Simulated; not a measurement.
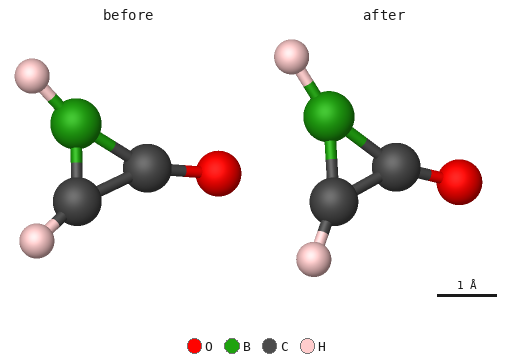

The structure of C2H2BO (charge −1) before (left) and after (right) a relaxation, at one scale.

The picture is a ball-and-stick view, seen at a tilt.



The calculation used RKS PBE-D4/def2-SVPD.

Input
```yaml
crystal:
  periodic: [false, false, false]
  atoms:
    - {symbol: O, position_ang: [-1.840963, -1.088527, 1.095132]}
    - {symbol: B, position_ang: [0.644790, 0.213266, 0.399440]}
    - {symbol: C, position_ang: [-0.760663, -0.449739, 0.452481]}
    - {symbol: C, position_ang: [-0.018715, 0.156987, -0.771858]}
    - {symbol: H, position_ang: [1.678110, 0.631686, 0.681708]}
    - {symbol: H, position_ang: [0.242233, 0.495033, -1.783789]}
basis:
  gaussian: {orbitals: def2-SVPD}
total_charge: -1
hamiltonian: {xc: pbe, dispersion: d4}
relax: {f_tol: 0.03, max_steps: 250}
```

Command:
```bash
dft run in.yaml --threads 2 --pin off --events-out ev --progress --plain --max-ram 4352MiB
```

Describe what moved and what it gained.

After 5 geometry steps the energy has fallen by 161.8 kJ/mol. Largest force component: 4.5 eV/Å at the start, 0.023 eV/Å at the end. H6 moves most after the best rigid fit: 0.50 Å. Largest moves by element: H 0.50 Å, O 0.35 Å, C 0.14 Å, B 0.13 Å. Some distances before and after: O1–C3 1.410 → 1.260 Å, C3–C4 1.555 → 1.422 Å, B2–C4 1.347 → 1.471 Å, B2–H5 1.150 → 1.223 Å. Among the angles between lasting bonds that change: B2–C4–H6 132.2° → 155.1°, C3–C4–H6 163.5° → 140.9°, C4–B2–H5 132.1° → 146.8°.

Run time: the run behind this (6 atoms in its input) took 8.5 s of wall time on 2 threads of Arm Neoverse V2. The host was shared with other jobs. The program was a development build.
